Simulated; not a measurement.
Geometry relaxation, with input and output: WTe2H (part 1 of 4)

System: WTe2H (slab, 4 atoms in the cell).
Method: DFT PBE+D3(BJ), scalar-relativistic, plane waves, PAW, PAW set soft_1, spin-polarised.

The input holds or restrains some coordinates. Figures and captions count atoms from 1; the log counts them from 0 in places.

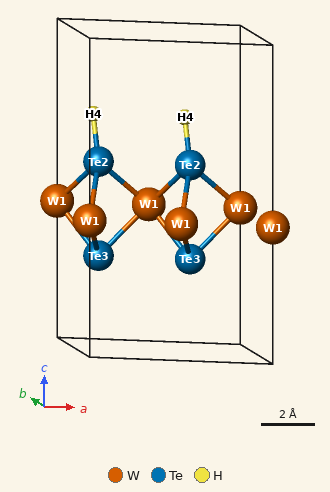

Fig. 1: The input geometry (ball-and-stick view of the 2 × 1 repeat of the cell, with the vacuum cut short, seen slightly off an axis; atoms are numbered from 1 in the order of the input).

### Input file
```yaml
crystal:
  lattice:
    - [3.5098389235, 0.0, 0.0]
    - [-1.7549194617, 3.0396096709, 0.0]
    - [0.0, 0.0, 19.1482053312]
  atoms:
    - { symbol: W, position: [0.0, 0.0, 0.3041591922] }
    - { symbol: Te, position: [0.3333333333, 0.6666666667, 0.3994215227] }
    - { symbol: Te, position: [0.3333333333, 0.6666666667, 0.2088968617] }
    - { symbol: H, position: [0.3333333333, 0.8333333333, 0.489484941], spin: 1.0 }
basis:
  ecutwfc: 420
kpoints:
  mp_grid: { grid: [9, 9, 1] }
hamiltonian:
  xc: pbe
  pseudopotentials: { kind: paw, paw: { folder: soft_1 } }
  dispersion: d3bj
scf:
  occupations: { method: gaussian, width: 0.05 }
output:
  forces: true
  eigenvalues: true
  populations: true
magnetization:
  spin_polarized: true
relax:
  adjacent_minimum: "off"
  f_tol: 0.025
  max_steps: 16
  constraints: [{ sites: [0, 1, 2] }, { sites: [3], fix: xy }]
efield:
  axis: 3
  dipole_correction: true
  ramp_width: 0.04
```

Run as:
```bash
dft run input.yaml --threads 1 --pin off --max-ram 3072MiB --backend cpu --events-out ev --progress --plain --runs-dir out
```

### Output
```
Engine: dft, x86_64-unknown-linux-gnu
Pseudopotentials: kind: paw
Pseudopotential: W, paw, valence charge 14, recommended cutoff 420 eV (normal), [file]
Pseudopotential: Te, paw, valence charge 16, recommended cutoff 420 eV (normal), [file]
Pseudopotential: H, paw, valence charge 1, recommended cutoff 420 eV (normal), [file]
Functional definition: PBE
  parameter kappa = 0.804
  parameter beta = 0.06672455060314922
  exchange = pbe_x(kappa = kappa, mu = beta*pi^2/3)
  correlation = pbe_c(beta = beta)
Crystal: 4 atoms, lattice volume = 204.283 Å³
Basis set: ecut = 420 eV, 3969 PW (Γ), exchange–correlation on 48×48×256 points (8 copies of the dense FFT grid, shifted against one another)
Bands: 29, of which v1, the nominal top of the filled ones, is band 24 counted from 1 (23 counted from 0)
Symmetry: 1 space group operations
k-points: 41 of 81 (time reversal used)
Non-local potential: W, projectors of the file, l = 0: 3, l = 1: 2, l = 2: 2, l = 3: 1
Non-local potential: Te, projectors of the file, l = 0: 2, l = 1: 2, l = 2: 2, l = 3: 1
Non-local potential: H, projectors of the file, l = 0: 2, l = 1: 1
PAW form: soft (Blöchl's): semilocal exchange-correlation on the pseudo side does not see the compensation charge
PAW one-centre angular grid: W, 590 points (default); XC on 64 Gauss nodes
PAW one-centre angular grid: Te, 590 points (default); XC on 64 Gauss nodes
PAW one-centre angular grid: H, 110 points (default); XC on 64 Gauss nodes
Initial density: superposition of atomic densities (neutral atoms: chi_scale 0, normalization atom)
Starting moments: Σ|m| = 1 μB on 1 of 4 sites
Initial wavefunctions: pseudopotential atomic-orbital guess
Functional: x = pbe(κ = 0.804, μ = 0.2195149727645171), c = pbe(β = 0.06672455060314922)
```

Time and hardware: the PBE+D3(BJ) relaxation behind this (4 atoms in its input) took 84 s on one thread of AMD EPYC 9R45 (Zen 5), with a peak memory of 0.73 GiB. The host was shared, so the time is rough. The program was a development build.
